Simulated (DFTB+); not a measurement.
**CH11Ge3N: single-point calculation**

System: CH11Ge3N, SMILES [GeH3][NH][CH]([GeH3])[GeH3].
Method: GFN1-xTB, R-SCC, dispersion built in (DFTB+ 25.1).

The geometry comes from this level: GFN2-xTB.

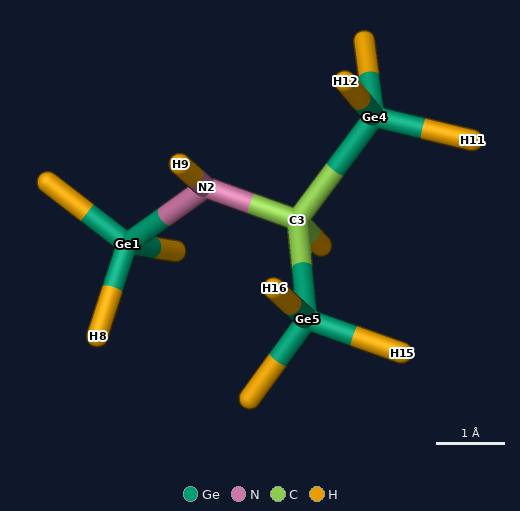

*The structure as given in the input (stick view, seen at a tilt; atoms are numbered from 1 in the order of the input). Sticks mark near contacts.*

Bond lengths as drawn: C–Ge 1.99 Å, C–H 1.09 Å, C–N 1.46 Å, Ge–H 1.49 to 1.51 Å, Ge–N 1.81 Å and H–N 1.01 Å.

## Input (dftb_in.hsd)
```
# GFN1-XTB single point
Geometry = GenFormat {
  <<< "geo.gen"
}

Hamiltonian = xTB {
  Method = "GFN1-xTB"
  SCCTolerance = 0.0001
}

Options {
  WriteResultsTag = Yes
}

ParserOptions {
  ParserVersion = 14
}
```

## File geo.gen
```
16 C
Ge N C H
   1  1     -0.194420      2.355970     -0.875480
   2  2      0.339750      1.005690      0.205920
   3  3      0.248520     -0.388570     -0.205830
   4  1      1.630600     -1.418130      0.779300
   5  1     -1.554470     -1.188570      0.051990
   6  4      0.248050      3.602440     -0.184160
   7  4      0.533850      2.133710     -2.161620
   8  4     -1.673720      2.431060     -1.164510
   9  4      0.105440      1.111060      1.185150
  10  4      0.487920     -0.432210     -1.272230
  11  4      1.718280     -2.853870      0.358820
  12  4      1.317840     -1.401950      2.244670
  13  4      2.976930     -0.785570      0.615650
  14  4     -2.608840     -0.424970     -0.698580
  15  4     -1.635010     -2.620420     -0.379010
  16  4     -1.940710     -1.125670      1.499920
```

Hardware: 1 thread of Intel Xeon (Emerald Rapids), 144 GiB of memory available, shared host.

Command:
```bash
dftb+ > run.log
```

## What the program printed
```
|  DFTB+ development version (commit: a23bfb2)

Reading input file 'dftb_in.hsd'
Parser version: 14

--------------------------------------------------------------------------------

Processed input in HSD format written to 'dftb_pin.hsd'

Starting initialization...
--------------------------------------------------------------------------------
OpenMP threads:              1
Chosen random seed:          1987726774
Current stacksize:           unlimited
Mode:                        Static calculation
Self consistent charges:     Yes
SCC-tolerance:                 0.100000E-03
Max. scc iterations:                    100
Shell resolved Hubbard:      Yes
Spin polarisation:           No
Nr. of up electrons:            16.000000
Nr. of down electrons:          16.000000
Periodic boundaries:         No
Electronic solver:           Relatively robust
Mixer:                       Broyden mixer
Mixing parameter:                  0.200000
Nr. of chrg. vec. in memory:            100
Max. SCC-cycles:                        100
tblite library version:      0.3.0
-> parametrization:          GFN1-xTB
-> repulsion:                Yes
-> dispersion:               Yes
-> halogen bonding:          Yes
-> electrostatics:           Yes
   -> isotropic:             Yes
   -> anisotropic:           No
   -> third-order:           Yes
Electronic temperature:              0.950045E-03 H      0.258520E-01 eV
Initial charges:             Set automatically (system chrg:   0.000E+00)
Included shells:            Ge:  s, p, d
                             N:  s, p
                             C:  s, p
                             H:  s, s2
Extra options:
                             Mulliken analysis

--------------------------------------------------------------------------------

***  Geometry step: 0

 iSCC Total electronic   Diff electronic      SCC error
    1   -0.15783273E+02    0.00000000E+00    0.14640037E+01
    2   -0.16258639E+02   -0.15783273E+02    0.86503951E+00
    3   -0.16295618E+02   -0.47536632E+00    0.44780229E+00
    4   -0.16305952E+02   -0.36978350E-01    0.32608479E+00
    5   -0.16323339E+02   -0.10334147E-01    0.86319757E-01
    6   -0.16325222E+02   -0.17386994E-01    0.27503820E-01
    7   -0.16325666E+02   -0.18833073E-02    0.11294033E-01
    8   -0.16325698E+02   -0.44397230E-03    0.35902636E-02
    9   -0.16325702E+02   -0.32039104E-04    0.23279441E-02
   10   -0.16325703E+02   -0.37808703E-05    0.82509694E-03
   11   -0.16325703E+02   -0.13902880E-05    0.22048701E-03
   12   -0.16325703E+02   -0.14769179E-06    0.32796174E-03
   13   -0.16325703E+02    0.39875864E-07    0.88873703E-04

Total Energy:                      -16.1993472836 H         -440.8067 eV
Extrapolated to 0K:                -16.1993472836 H         -440.8067 eV
Total Mermin free energy:          -16.1993472836 H         -440.8067 eV
Force related energy:              -16.1993472836 H         -440.8067 eV

--------------------------------------------------------------------------------
--------------------------------------------------------------------------------
SCC                                    +       0.01 ( 75.1%)       0.01 ( 75.0%)
--------------------------------------------------------------------------------
Missing                                +       0.00 ( 24.9%)       0.00 ( 25.0%)
Total                                  =       0.02 (100.0%)       0.02 (100.0%)
--------------------------------------------------------------------------------
```

## File band.out
```
 KPT            1  SPIN            1  KWEIGHT    1.0000000000000000
     1    -20.6636  2.00000
     2    -18.3749  2.00000
     3    -18.0545  2.00000
     4    -17.7726  2.00000
     5    -16.5282  2.00000
     6    -14.4368  2.00000
     7    -14.3104  2.00000
     8    -13.6027  2.00000
     9    -13.3855  2.00000
    10    -13.3119  2.00000
    11    -13.2225  2.00000
    12    -13.2000  2.00000
    13    -13.1319  2.00000
    14    -12.8825  2.00000
    15    -12.3864  2.00000
    16    -10.8862  2.00000
    17     -7.6721  0.00000
    18     -7.4407  0.00000
    19     -6.8719  0.00000
    20     -6.2483  0.00000
    21     -6.0181  0.00000
    22     -5.6484  0.00000
    23     -5.4621  0.00000
    24     -4.8855  0.00000
    25     -4.3103  0.00000
    26     -3.8651  0.00000
    27     -3.6377  0.00000
    28     -3.5091  0.00000
    29     -3.0967  0.00000
    30     -2.9011  0.00000
    31     -2.5659  0.00000
    32     -2.4596  0.00000
    33     -2.2613  0.00000
    34     -2.1777  0.00000
    35     -2.0840  0.00000
    36     -1.9901  0.00000
    37     -1.6925  0.00000
    38     -1.3690  0.00000
    39     -1.2868  0.00000
    40     -0.5656  0.00000
    41     -0.3938  0.00000
    42     -0.1105  0.00000
    43      0.1366  0.00000
    44      0.4417  0.00000
    45      1.1756  0.00000
    46      2.1840  0.00000
    47      7.2270  0.00000
    48      8.9103  0.00000
    49      9.3772  0.00000
    50     10.0891  0.00000
    51     11.1862  0.00000
    52     13.3256  0.00000
    53     13.7189  0.00000
    54     14.4371  0.00000
    55     14.9002  0.00000
    56     17.3784  0.00000
    57     19.5011  0.00000
```

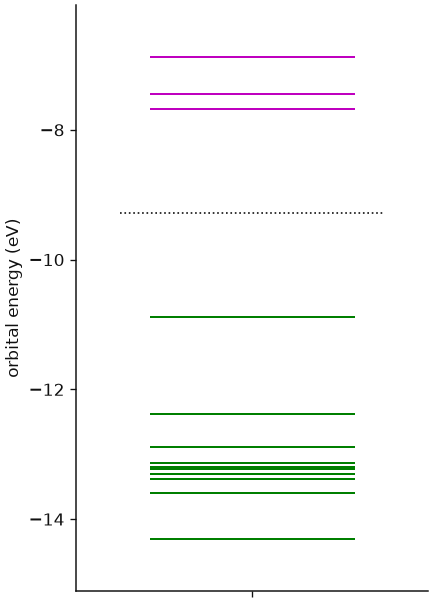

*Orbital energies near the frontier; the dotted line parts filled from empty levels, and levels within 0.02 eV of each other stand side by side.*

Highest filled −10.89 eV, lowest empty −7.67 eV, 3.22 eV apart.

## Key numbers

| quantity | value |
| --- | --- |
| outcome | converged |
| total energy | −16.199347 hartree |
| basis functions | 57 |
| HOMO | −10.89 eV |
| LUMO | −7.67 eV |
| dipole moment | 0.54 D |
| peak memory | 0.071 GiB |

Settings chosen away from the usual ones: scf_conv.

The DFTB+ run behind this (16 atoms in its input) took 0.06 s of wall time on one thread of Intel Xeon Platinum 8559C (Emerald Rapids). The machine was shared, so the time is rough.
